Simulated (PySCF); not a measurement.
# C₄H₁₀FNSi: spin–spin coupling calculation

- system: C₄H₁₀FNSi
- method: PBE0/pcseg-1 indirect spin-spin coupling, non-relativistic, gas phase (PySCF 2.14.0)

Some settings of this run were made unusual or wrong on purpose. The geometry comes from this level: GFN2-xTB. Figures and captions count atoms from 1; the log counts them from 0 in places.

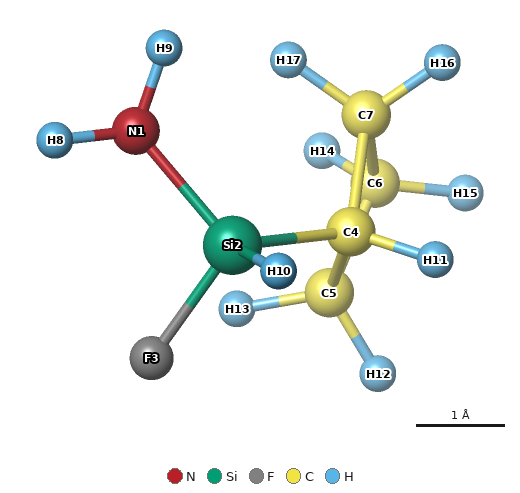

Figure 1. The structure (ball-and-stick view, seen at a tilt; atoms are numbered from 1 in the order of the input). Bond lengths as drawn: C–C 1.53 to 1.54 Å, C–H 1.09 Å, C–Si 1.89 Å, F–Si 1.62 Å, H–N 1.01 Å, H–Si 1.46 Å and N–Si 1.72 Å.

**Input file**
```
{"job": {"kind": "j", "xc": "PBE0", "basis": "pcseg-1", "scf": {"aux": "def2-universal-jfit", "max_cycle": 65}}, "charge": 0, "multiplicity": 1}
N      2.027935     0.373871     1.303242
Si     1.741132    -0.419820    -0.191583
F      1.860842    -1.981080     0.204544
C     -0.023410    -0.048748    -0.772469
C     -1.140762    -1.018952    -0.328976
C     -2.038959     0.182650    -0.013394
C     -0.816389     1.102317    -0.118208
H      2.764499     0.024928     1.895147
H      1.985381     1.377355     1.353066
H      2.740775    -0.268606    -1.246647
H     -0.047763     0.064336    -1.858297
H     -1.500790    -1.707881    -1.090902
H     -0.873962    -1.587364     0.559188
H     -2.545344     0.165492     0.949942
H     -2.774802     0.371911    -0.793225
H     -0.937609     2.001634    -0.720306
H     -0.427771     1.379989     0.858967
```

The first line tells a small driver script what to run in PySCF; the rest is the geometry in Å.

Machine: 1 CPU thread, shared host.

Launch command:
```bash
OMP_NUM_THREADS=1 python <driver script> task.json out
```

**Log**
```
final grid: 133080 points
cycle   1  E = -601.5635329170  dE =  7.254e-01  |g| = 6.177e-01  |ddm| = 4.071e+00
cycle   2  E = -601.5042705543  dE =  5.926e-02  |g| = 8.485e-01  |ddm| = 1.308e+00
cycle   3  E = -601.6425146057  dE = -1.382e-01  |g| = 4.859e-02  |ddm| = 7.579e-01
cycle   4  E = -601.6428135178  dE = -2.989e-04  |g| = 2.773e-02  |ddm| = 5.908e-02
cycle   5  E = -601.6429698784  dE = -1.564e-04  |g| = 5.677e-03  |ddm| = 2.854e-02
cycle   6  E = -601.6429768233  dE = -6.945e-06  |g| = 8.499e-04  |ddm| = 6.179e-03
cycle   7  E = -601.6429769664  dE = -1.431e-07  |g| = 3.745e-04  |ddm| = 1.174e-03
cycle   8  E = -601.6429769978  dE = -3.132e-08  |g| = 5.213e-05  |ddm| = 3.668e-04
cycle   9  E = -601.6429769984  dE = -5.840e-10  |g| = 1.835e-05  |ddm| = 7.752e-05
converged SCF energy = -601.6429769984

Indirect spin-spin couplings (Hz)
  i      j    bonds     total        FC       PSO       DSO        SD
  0 N    1 Si   1     24.245    26.757    -2.800     0.048     0.240
  0 N    2 F    2    -13.944   -15.971     2.248     0.041    -0.262
  0 N    3 C    2     -4.975    -4.973     0.022    -0.003    -0.022
  0 N    4 C    3      0.153     0.149    -0.011     0.007     0.008
  0 N    6 C    3     -0.958    -0.983     0.038    -0.017     0.003
  0 N    7 H    1    -72.552   -69.166    -2.720    -0.343    -0.324
  0 N    8 H    1    -71.203   -67.646    -2.855    -0.344    -0.358
  0 N    9 H    2     -3.248    -3.441     0.042     0.162    -0.012
  0 N   10 H    3     -1.571    -1.682    -0.048     0.150     0.009
  1 Si   2 F    1    276.269   219.937    64.236    -0.367    -7.537
  1 Si   3 C    1    -84.773   -84.977     1.718    -0.155    -1.359
  1 Si   4 C    2      3.558     3.249     0.216    -0.023     0.115
  1 Si   5 C    3     -8.737    -8.550    -0.182     0.030    -0.035
  1 Si   6 C    2      1.670     1.369     0.225    -0.022     0.098
  1 Si   7 H    2      0.480    -0.666     0.849     0.272     0.024
  1 Si   8 H    2     -6.229    -7.050     0.693     0.268    -0.139
  1 Si   9 H    1   -230.056  -230.164     1.310    -0.472    -0.730
  1 Si  10 H    2      2.571     2.434     0.335    -0.040    -0.158
  1 Si  11 H    3     -1.962    -2.047    -0.068     0.109     0.043
  1 Si  12 H    3     -6.496    -6.600     0.191    -0.140     0.053
  1 Si  13 H    4     -2.816    -2.827    -0.125     0.142    -0.006
  1 Si  14 H    4      0.775     0.851    -0.201     0.202    -0.078
  1 Si  15 H    3     -2.398    -2.420    -0.100     0.099     0.022
  1 Si  16 H    3     -6.791    -6.862     0.155    -0.135     0.051
  2 F    3 C    2     11.466    10.138    -0.100    -0.035     1.464
  2 F    4 C    3      3.768     4.227    -0.636     0.138     0.039
  2 F    5 C    4     -0.372    -0.266     0.127    -0.169    -0.064
  2 F    6 C    3      2.173     2.283     0.058    -0.234     0.065
  2 F    7 H    3     -1.191    -0.832    -0.369     0.033    -0.023
  2 F    8 H    3     17.966    19.735     0.552    -2.524     0.203
  2 F    9 H    2     58.207    60.457    -0.586    -0.944    -0.721
  2 F   10 H    3      0.687     1.162     0.526    -1.003     0.002
  2 F   11 H    4     -0.389    -0.208    -0.108    -0.002    -0.071
  2 F   12 H    4      0.497     0.253    -0.949     1.392    -0.199
  2 F   13 H    5     -0.169     0.132     0.303    -0.566    -0.038
  2 F   14 H    5     -0.278     0.105     0.541    -0.939     0.015
  2 F   15 H    4      0.551     1.239     0.598    -1.316     0.030
  3 C    4 C    1     37.724    36.485     0.976     0.263         -
  3 C    5 C    2     -7.399    -7.368    -0.094     0.063         -
  3 C    6 C    1     38.431    37.222     0.949     0.261         -
  3 C    7 H    3      3.632     3.894     0.187    -0.449         -
  3 C    8 H    3     -0.536    -0.508    -0.020    -0.008         -
  3 C    9 H    2     17.357    17.669    -0.198    -0.114         -
  3 C   10 H    1    138.544   136.541     0.823     1.180         -
  3 C   11 H    2     -2.461    -2.756     0.375    -0.080         -
  3 C   12 H    2     -2.520    -2.897     0.356     0.021         -
  3 C   13 H    3      7.074     7.221     0.248    -0.395         -
  3 C   14 H    3      0.878     0.885     0.158    -0.165         -
  3 C   15 H    2     -2.179    -2.457     0.367    -0.090         -
  3 C   16 H    2     -2.209    -2.608     0.385     0.014         -
  4 C    5 C    1     42.247    40.998     1.030     0.218         -
  4 C    6 C    2     -9.419    -9.394    -0.079     0.054         -
  4 C    9 H    3      0.540     0.744     0.098    -0.302         -
  4 C   10 H    2     -4.646    -4.986     0.353    -0.013         -
  4 C   11 H    1    146.903   145.609     0.387     0.907         -
  4 C   12 H    1    146.175   144.824     0.370     0.981         -
  4 C   13 H    2     -2.804    -3.012     0.403    -0.195         -
  4 C   14 H    2     -3.463    -3.706     0.392    -0.149         -
  4 C   15 H    3      7.135     7.323     0.253    -0.441         -
  4 C   16 H    3      0.818     0.852     0.136    -0.170         -
  5 C    6 C    1     42.131    40.924     0.990     0.218         -
  5 C    9 H    4      0.285     0.413     0.188    -0.315         -
  5 C   10 H    3      0.918     0.949     0.113    -0.145         -
  5 C   11 H    2     -2.987    -3.189     0.410    -0.208         -
  5 C   12 H    2     -3.072    -3.325     0.372    -0.119         -
  5 C   13 H    1    144.228   142.914     0.467     0.847         -
  5 C   14 H    1    142.913   141.518     0.532     0.863         -
  5 C   15 H    2     -3.167    -3.370     0.412    -0.209         -
  5 C   16 H    2     -3.421    -3.676     0.366    -0.111         -
  6 C    7 H    4      0.652     0.765     0.188    -0.301         -
  6 C    8 H    4      0.267     0.183    -0.155     0.239         -
  6 C    9 H    3     -0.184    -0.029     0.076    -0.231         -
  6 C   10 H    2     -4.511    -4.845     0.351    -0.018         -
  6 C   11 H    3      7.072     7.256     0.257    -0.441         -
  6 C   12 H    3      0.821     0.853     0.143    -0.175         -
  6 C   13 H    2     -2.787    -2.987     0.396    -0.196         -
  6 C   14 H    2     -3.383    -3.618     0.387    -0.152         -
  6 C   15 H    1    144.457   143.094     0.464     0.899         -
  6 C   16 H    1    144.309   142.904     0.426     0.979         -
  7 H    8 H    2     -7.049    -7.059     4.588    -4.578         -
  7 H    9 H    3     -2.071    -1.235     0.511    -1.347         -
  7 H   10 H    4     -0.589     0.367     1.047    -2.003         -
  7 H   11 H    5     -0.482     0.071     0.780    -1.334         -
  7 H   14 H    6     -0.442     0.021     0.809    -1.272         -
  7 H   15 H    5     -0.537    -0.044     0.896    -1.389         -
  7 H   16 H    5     -0.389    -0.149     0.645    -0.884         -
  8 H    9 H    3     -1.933    -1.140     0.498    -1.291         -
  8 H   10 H    4     -0.595    -0.107     0.525    -1.014         -
  8 H   11 H    5     -0.518     0.002     0.812    -1.332         -
  8 H   12 H    5     -0.298    -0.013     0.394    -0.680         -
  8 H   14 H    6     -0.288    -0.008     0.584    -0.863         -
  8 H   16 H    5      0.874    -0.119    -1.576     2.568         -
  9 H   10 H    3      0.437     0.244    -0.293     0.486         -
  9 H   11 H    4     -0.473     0.017     0.390    -0.880         -
  9 H   12 H    4     -0.786     0.219     0.510    -1.515         -
  9 H   14 H    5     -0.480    -0.034     0.564    -1.010         -
  9 H   15 H    4     -0.331     0.002     0.268    -0.601         -
  9 H   16 H    4     -0.509     0.270     0.355    -1.134         -
 10 H   11 H    3      7.742     7.382    -0.089     0.449         -
 10 H   12 H    3      8.317     9.016     1.592    -2.292         -
 10 H   13 H    4     -1.637    -0.910     1.415    -2.142         -
 10 H   14 H    4     -0.392    -0.450    -0.002     0.060         -
 10 H   15 H    3      7.423     7.078    -0.081     0.426         -
 10 H   16 H    3      8.053     8.754     1.601    -2.302         -
 11 H   12 H    2    -12.027   -11.742     1.750    -2.035         -
 11 H   13 H    3      1.481     2.090     1.272    -1.881         -
 11 H   14 H    3      6.986     6.840     0.080     0.066         -
 11 H   15 H    4      1.915     2.444     1.098    -1.626         -
 11 H   16 H    4     -1.593    -0.853     1.424    -2.164         -
 12 H   13 H    3      6.878     6.659     0.005     0.214         -
 12 H   14 H    3      7.159     7.946     1.626    -2.413         -
 12 H   15 H    4     -1.639    -0.900     1.428    -2.167         -
 12 H   16 H    4     -0.418    -0.469     0.029     0.021         -
 13 H   14 H    2    -11.722   -11.249     1.901    -2.373         -
 13 H   15 H    3      1.488     2.099     1.271    -1.882         -
 13 H   16 H    3      6.872     6.646    -0.019     0.245         -
 14 H   15 H    3      7.062     6.920     0.085     0.057         -
 14 H   16 H    3      7.006     7.796     1.626    -2.416         -
 15 H   16 H    2    -11.297   -10.990     1.783    -2.090         -
```

**What the run reported**

- outcome: converged
- total energy: −601.642977 hartree
- HOMO: −7.51 eV
- LUMO: 0.62 eV
- dipole moment: 2.37 D
- wall time: 26 s
- peak memory: 0.68 GiB

**What went wrong**

Some settings of this run were drawn to be unusual or wrong. It converged; results that depend on the unusual settings are not reference values.

Hardware used: one thread of Arm Neoverse V1. The machine was shared with other jobs.
